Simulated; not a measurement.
# CdO: crystal structure

CdO (space group P6₃/mmc, No. 194), a = 3.253 Å and c = 5.717 Å. The picture shows the structure after relaxing cell and atoms with PBEsol.

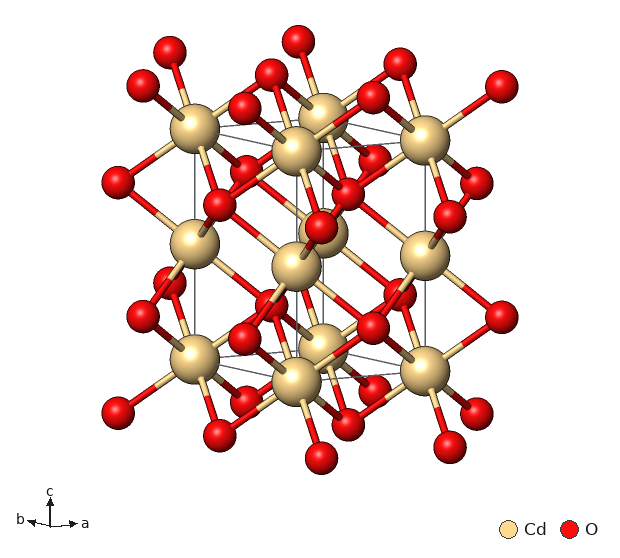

The frame is the conventional cell. Atoms beyond the cell are drawn where they complete the neighbours of those inside.

Each Cd has six O neighbours, 2.36 Å away, at the corners of an octahedron. The CdO₆ octahedra share faces, edges and corners with one another. Each O is bound to six Cd. Taken together, the bonds run through the whole crystal in three dimensions.

With 2 formula units in a cell of 52.4 Å³ the density is 8.14 g/cm³. The structure was constructed for the calculation and doesn't come from an experiment.

Cost of the run (cell relaxation, PBEsol, CdO, 4 atoms, k-mesh 15×15×8, cutoff 420 eV): 10 s of wall time on 4 threads of Arm Neoverse V1, shared host.
